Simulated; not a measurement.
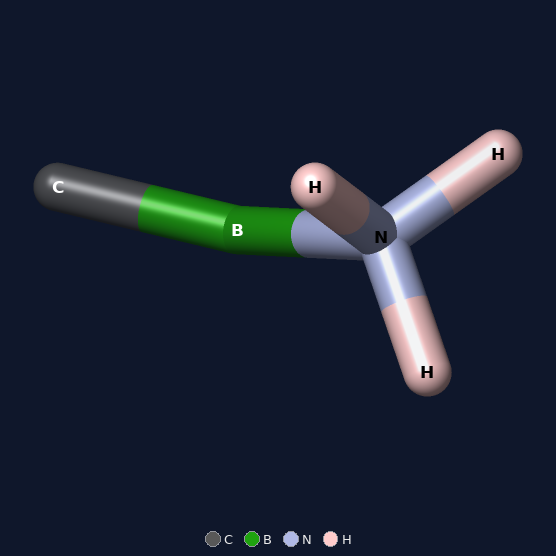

Charge 0, doublet. The geometry was computed by an optimisation with PBE0-D4/def2-TZVP. No frequency run is at hand to confirm it as a minimum. Properties computed with UHF-CCSD(T), frozen core/def2-TZVPP.

### Give the T1 diagnostic at this level.

0.091.

### Estimate the ⟨S²⟩ of the determinant.

1.614.

The determinant isn't a pure spin state (⟨S²⟩ up to 1.61).

The CCSD(T)/def2-TZVPP run behind this (6 atoms in its input) took 75 s of wall time on 2 threads of Arm Neoverse N1. The host was shared, so the time is rough. The program was a development build.
